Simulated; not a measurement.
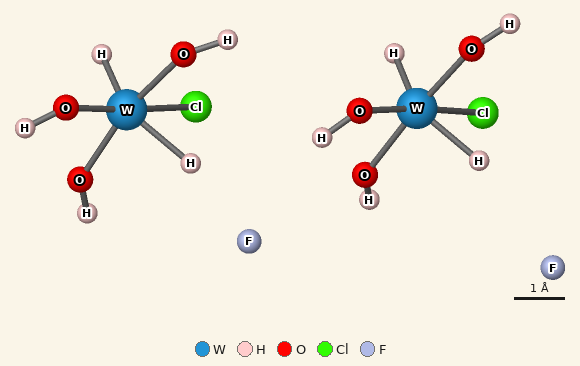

Two geometries of WH5O3ClF (multiplicity 2), drawn at one scale. One is the start of a relaxation, the other its converged end. The picture is a ball-and-stick view, seen at a tilt.

Method: UHF/def2-SVP. Set-up: collinear spin; force threshold 0.03 eV/Å; at most 50 steps.

Which of the two is the end point?

The right one is the relaxed one. The run was meant to prepare an end point of a later path (reaction) calculation, from a guessed geometry; whether the relaxed structure still is that end point isn't judged here. The atom that moves furthest after the best rigid fit is the F atom (0.69 Å). Largest moves by element: F 0.69 Å, H 0.37 Å, Cl 0.16 Å, O 0.15 Å, W 0.03 Å. Near-neighbour distances that change, for instance: H–W 1.699 → 1.652 Å, Cl–W 2.532 → 2.544 Å, O–W 1.859 → 1.869 Å, O–W 1.874 → 1.883 Å. Among the angles between lasting bonds that change: W–O–H 145.0° → 159.3°, O–W–O 168.1° → 175.3°, W–O–H 138.2° → 131.8°. Over 13 geometry steps the energy falls by 8.72 kJ/mol. Largest force component: 0.8 eV/Å at the start, 0.026 eV/Å at the end.

Limits of the set-up: Hartree-Fock leaves out electron correlation.

Timing: a run of the calculation behind this (11 atoms in its input) took 2.9 min (wall time) on 4 threads of Arm Neoverse V2, with a peak memory of 0.54 GiB. The command was `dft run input.yaml --threads 4 --pin off --max-ram 5120MiB --backend cpu --events-out ev --progress --plain --runs-dir out`. The host was shared, so the time is rough. The program was a development build.
